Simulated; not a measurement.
# Simulated STM of Al(110)-(1x2)-Sn surface alloy, part 3 of 3

Wanted: filled- and empty-state images of Al(110)-(1x2)-Sn surface alloy.

Plane-wave DFT, PBE, built-in PAW (the session's first sound run).

So far, work function, upper face (eV): step 2 (relaxation) 3.97; step 3 (band densities for the images) 3.96.

### Step 5. A changed input: scf.algorithm = "density_mixing"

Level of this step: plane-wave DFT, PBE, built-in PAW; Tersoff-Hamann images.

Another changed input: it repeats the earlier run that gave the images with scf.algorithm to density_mixing; its output block differs too.

Input file input.yaml:

```yaml
crystal:
  lattice:
    - [8.1, 0.0, 0.0]
    - [0.0, 2.8637824638, 0.0]
    - [0.0, 0.0, 23.3155649276]
  atoms:
    - { symbol: Al, position: [0.0, 0.0, 0.3645633304] }
    - { symbol: Al, position: [0.5, 0.0, 0.3645633304] }
    - { symbol: Al, position: [0.25, 0.5, 0.4259768641] }
    - { symbol: Al, position: [0.75, 0.5, 0.4259768641] }
    - { symbol: Al, position: [0.0, 0.0, 0.4863067978] }
    - { symbol: Al, position: [0.5, 0.0, 0.4877269811] }
    - { symbol: Al, position: [0.2534484078, 0.5, 0.5493155626] }
    - { symbol: Al, position: [0.7465515922, 0.5, 0.5493155626] }
    - { symbol: Al, position: [0.0, 0.0, 0.6052444383] }
    - { symbol: Sn, position: [0.5, 0.0, 0.6254925924] }
kpoints:
  mp_grid: { grid: [8, 20, 1] }
hamiltonian:
  xc: pbe
scf:
  occupations: { method: fermi_dirac, width: 0.05 }
  convergence: { dr2_threshold: 1.0e-09 }
  n_extra_bands: 22
  algorithm: density_mixing
efield:
  axis: 3
  dipole_correction: true
  ramp_position: 0.97
  ramp_width: 0.06
output:
  band_densities: [{ e_range: [-1.0, 0] }, { e_range: [0, 1.0] }]
  write_potential: true
  write_density: true
  volumetric_format: npy
```

On the command line:

```sh
dft run input.yaml --threads 2 --pin off --max-ram 3072MiB --backend cpu --events-out ev --progress --plain --runs-dir out
```

Numbers of over 12 decimals in the logs are rounded to 6 here.

The log of the run:

```text
[...]
Crystal: 10 atoms, lattice volume = 540.843 Å³
Basis set: ecut = 420 eV, 10603 PW (Γ)
Bands: 43, of which v1, the nominal top of the filled ones, is band 21 counted from 1 (20 counted from 0)
Symmetry: 4 space group operations
[...]
k-points: 55 of 160
[...]
SCF iter   1: F=—  HF=-10859.002796 eV  |F-HF|=—  |Δ(HF+E_count)|=         —  Δρ=1.49e-3  dr2=1.41e-1  ethr=1.77e-3  p=-0.015 e·Å  D=-4.94e-3 V/Å  ΔV_dip=0.12 eV  dr2_dipole=3.68e-2  V_vac-E_F(+/−)=4.06/3.95 eV  ⟨swp⟩=8.6  Hψ=13651  notcnv=0  defer=324
[...]
SCF iter   9: F=-10858.993569 eV  HF=-10858.993569 eV  |F-HF|=2.04e-10  |Δ(HF+E_count)|=   2.45e-9  Δρ=1.33e-7  dr2=2.33e-10  ethr=2.44e-12  p=0.003 e·Å  D=1.03e-3 V/Å  ΔV_dip=-0.02 eV  dr2_dipole=1.81e-11  V_vac-E_F(+/−)=3.96/3.98 eV  ⟨swp⟩=19.7  Hψ=14329  notcnv=0
SCF 1 converged in 9 iterations: F = -10858.993569 eV  dr2 = 2.33e-10
[...]
SCF converged after 9 iterations
Free energy (F): -10858.993569 eV
[...]
Internal energy: -10858.948644 eV  (E = F + TS)
E sigma→0 (E₀):  -10858.971107 eV
Entropy (-TS):   -0.044925 eV (-4.493 meV/atom)
Fermi energy:    0.099433 eV
Dipole field:    D = 0.001035 V/Å  (p = 0.003095 e·Å, saw-weighted, corrected)
Work function:   Φ+ = 3.9570 eV   Φ− = 3.9812 eV
[...]
--- Band table (eV; the first three rows and the last of 55) ---
  k-point 0: bands = [... 17 lower, -1.0793, -0.8466, -0.8088, -0.1449, 0.4612, 0.9249, 1.6345, 1.8214, ... 18 higher]
  k-point 1: bands = [... 17 lower, -1.0374, -0.8020, -0.7650, -0.1023, 0.5031, 0.9667, 1.6775, 1.8618, ... 18 higher]
  k-point 2: bands = [... 17 lower, -0.9134, -0.6686, -0.6339, 0.0254, 0.6273, 1.0914, 1.8064, 1.9807, ... 18 higher]
  k-point 54: bands = [... 17 lower, -0.9906, -0.9489, -0.8938, -0.8559, -0.1066, 0.2253, 0.4236, 0.8007, ... 18 higher]
--- Band densities, each state counted as filled ---
  window                                       electrons  max residual (eV)  cut levels
  e_range: [-1, 0]                              4.387500             6.3e-6           0
  e_range: [0, 1]                               4.925000             4.5e-4           0
```

Wall time 69 s (2 threads of Arm Neoverse V2, shared host); peak memory 1.6 GiB; 2.3 min of CPU time.

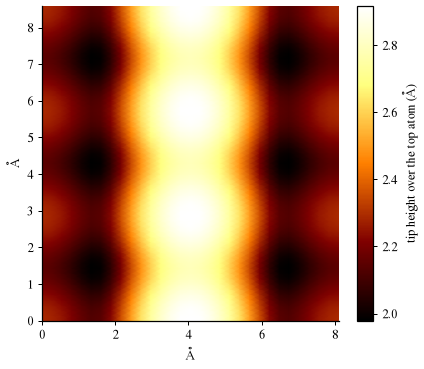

Tip height over the top atom over a1 and a2. Constant current at the density 6.495e-04 e/Å^3, sample bias -1 V. The cell is repeated, with its origin at the lower left corner.

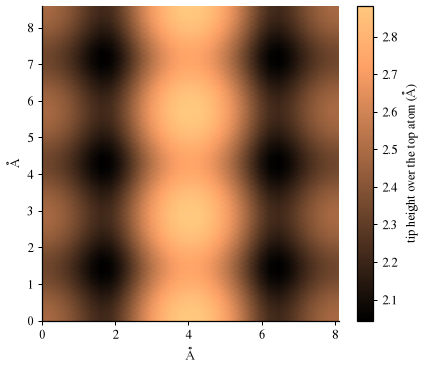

Tip height over the top atom over a1 and a2. Constant current at the density 1.165e-03 e/Å^3, sample bias +1 V. The cell is repeated, with its origin at the lower left corner.

```
                                    quantity  this run  earlier run  difference
              work function, upper face (eV)     3.957        3.957     -1.7e-9
              work function, lower face (eV)     3.981        3.981      5.0e-9
               dipole along the normal (e·Å)  0.003095     0.003095     8.6e-10
                decay constant at -1 V (Å⁻¹)     1.123        1.123     -3.2e-9
corrugation at -1 V, setpoint from 2.5 Å (Å)    0.9509       0.9509    -2.6e-10
                decay constant at +1 V (Å⁻¹)     1.076        1.076      1.5e-7
corrugation at +1 V, setpoint from 2.5 Å (Å)    0.8500       0.8500     -2.2e-6
```

Nothing in the table moves by 0.01 in its unit (for the dipole 0.5 % and 5e-5 e·Å).

### Step 6. Outcome

- work function: 3.96 eV
- filled states, sample bias -0.3 V, setpoint the mean density at 2.5 Å: corrugation 0.89 Å, highest over Sn
- filled states, sample bias -0.3 V, setpoint the mean density at 4 Å: corrugation 0.77 Å, highest over Sn
- filled states, sample bias -1 V, setpoint the mean density at 2.5 Å: corrugation 0.95 Å, highest over Sn
- filled states, sample bias -1 V, setpoint the mean density at 4 Å: corrugation 0.70 Å, highest over Sn
- filled states, sample bias -2 V, setpoint the mean density at 2.5 Å: corrugation 0.96 Å, highest over Sn
- filled states, sample bias -2 V, setpoint the mean density at 4 Å: corrugation 0.62 Å, highest over Sn
- empty states, sample bias +0.3 V, setpoint the mean density at 2.5 Å: corrugation 0.77 Å, highest over Sn
- empty states, sample bias +0.3 V, setpoint the mean density at 4 Å: corrugation 0.40 Å, highest over Sn
- empty states, sample bias +1 V, setpoint the mean density at 2.5 Å: corrugation 0.85 Å, highest over Sn
- empty states, sample bias +1 V, setpoint the mean density at 4 Å: corrugation 0.49 Å, highest over Sn
- empty states, sample bias +2 V, setpoint the mean density at 2.5 Å: corrugation 0.91 Å, highest over Sn
- empty states, sample bias +2 V, setpoint the mean density at 4 Å: corrugation 0.42 Å, highest over Sn

The bright spots lie over Sn in the filled states and over Sn in the empty states, with corrugations from 0.40 to 0.96 Å. Between 3 and 5 Å the density falls as exp(−2κz) with κ from 0.84 to 1.14 Å⁻¹, so the current drops by a factor of 5.4 to 9.9 per ångström. The Tersoff-Hamann model takes an s-wave tip and leaves out forces between tip and sample. Images nearer than 3 Å are at the edge of what it can describe. The in-plane cell was held at the value typed in, not relaxed. Spin-orbit coupling is left out, which matters for the bands of elements this heavy.

[Logs are printed without paths, hosts, clocks, repeated set-up lines and the standing remarks that a program may print on its own settings, such as how far it seeks lower states.]

[Hosts, paths, dates, database ids (printed as entryN), source tags and the programs' standing remarks are cut or masked in the printed files.]
